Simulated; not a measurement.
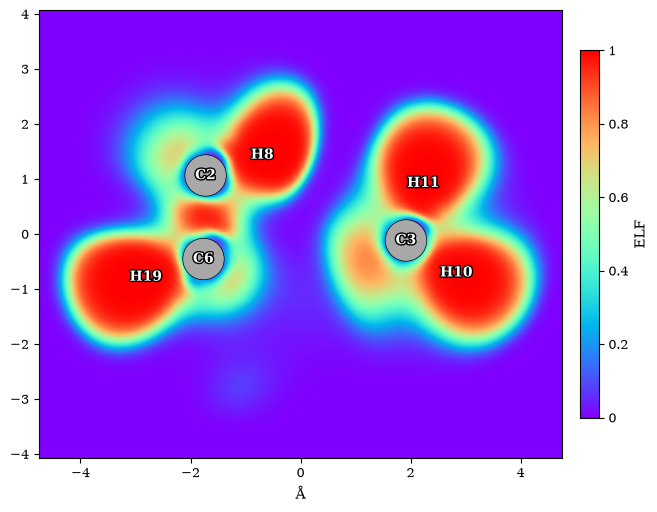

C$_{5}$H$_{13}$Al. Electron localisation function on the plane of atoms C6, C2 and H8. Grey discs cover the atomic cores.

The product side of a reaction path; geometry: PBE0-D4/def2-TZVP.

Level of theory: RKS PBE0-D4/def2-TZVPP.

```tsv
atom	x (Å)	y (Å)	z (Å)
Al	-1.0433	0.1290	-0.1534
C	2.3042	0.1575	0.5828
C	-0.5620	1.1390	-1.7629
C	-2.7983	0.4308	0.6632
C	0.1786	-1.2182	0.6000
C	1.6363	-1.1374	0.1512
H	3.3516	0.2002	0.2742
H	1.8003	1.0277	0.1472
H	2.2730	0.2692	1.6707
H	-1.3767	1.1393	-2.4945
H	-0.3785	2.1907	-1.5126
H	0.3367	0.7644	-2.2597
H	-3.0121	1.4992	0.7729
H	-2.9044	-0.0358	1.6459
H	-3.5925	0.0269	0.0240
H	0.1217	-1.1729	1.6964
H	-0.2429	-2.2025	0.3457
H	1.6967	-1.2244	-0.9397
H	2.2115	-1.9826	0.5487
```

What does the map show?

Answer. Atoms in the plane: C and H. C–C (1.52 Å): the ELF peaks at about 0.95 between the atoms: a covalent bond. C–H (1.10 Å): the ELF climbs to about 1 towards the hydrogen, as it does in any bond to H: an ordinary covalent bond to hydrogen.

Timing: the PBE0-D4/def2-TZVPP run behind this (19 atoms in its input) took 2.4 s of wall time on one NVIDIA H100 GPU, with 4 threads of AMD EPYC 7R13. The host and GPU were shared, so the time is rough. The program was a development build.
